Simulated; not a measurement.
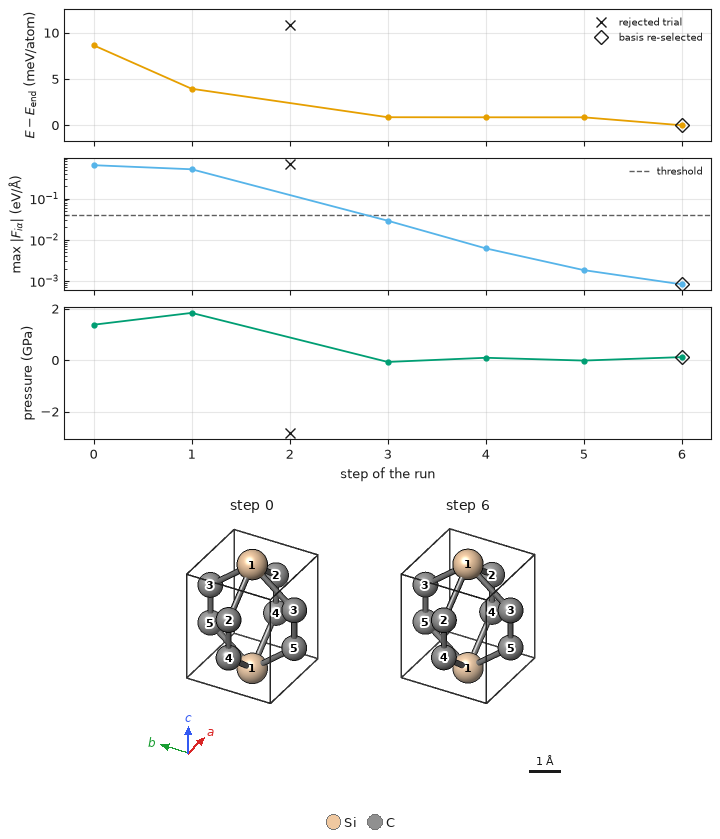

First and last geometry of a relaxation of crystalline SiC$_{4}$ (a generated structure, set up in P4/mmm) (coarse preliminary run), with the history of the run. Style: ball-and-stick. Shown: the cell of the calculation, from a free direction.

These are results of DFT PBE, scalar-relativistic, plane waves, PAW, not measurements.

The input:
```yaml
crystal:
  lattice:
    - [3.1144100872, 0.0, 0.0]
    - [0.0, 3.1144100872, 0.0]
    - [0.0, 0.0, 3.9693814002]
  atoms:
    - { symbol: Si, position: [0.5, 0.5, 0.0] }
    - { symbol: C, position: [0.0, 0.5, 0.6819274965] }
    - { symbol: C, position: [0.5, 0.0, 0.6819274965] }
    - { symbol: C, position: [0.0, 0.5, 0.3180725035] }
    - { symbol: C, position: [0.5, 0.0, 0.3180725035] }
basis:
  ecutwfc: 420
kpoints:
  mp_grid: { grid: [6, 6, 4] }
hamiltonian:
  xc: pbe
scf:
  occupations: { method: gaussian, width: 0.1 }
  lower_state_search: "off"
output:
  forces: true
  stress: true
  eigenvalues: true
relax:
  adjacent_minimum: "off"
  f_tol: 0.04
  max_steps: 70
  cell: { stress_tol: 0.4 }
```

Run as
```bash
dft run input.yaml --threads 1 --pin off --max-ram 2560MiB --backend cpu --events-out ev --progress --plain --runs-dir out
```

Read the history and describe the run.

Answer. It converged. After 4 accepted moves (6 points after the start) the energy has fallen by 8.7 meV per atom. The largest force component goes from 0.65 to 0.00083 eV/Å. The pressure goes from 1.38 to 0.12 GPa. The line search rejected the trial step at point 2 of the run, counted from 0. At 1 point the geometry stayed and the basis and grid were re-selected for the new cell (energy shift of 0.9 meV per atom at most each time). The largest moves relative to the cell, 0.010 Å, are those of C2, C3, C4 and C5. C2 goes along −c. Si stays in place. The drawn cell changes as follows: a = b 3.114 → 3.162 Å (+1.5 %), c 3.969 → 3.956 Å (−0.3 %); the volume changes by +2.8 %. Among the contacts that change: C2–C4 1.444 → 1.420 Å, Si1–C2 2.005 → 2.027 Å. The space group stays P4/mmm (No. 123).

Limits of the set-up: the k-point mesh may be coarse for a cell with partly filled bands.

Timing: the PBE cell relaxation behind this (5 atoms in its input) took 11 s of wall time on one thread of Arm Neoverse V1, with a peak memory of 0.28 GiB. The host was shared, and the program was a development build.
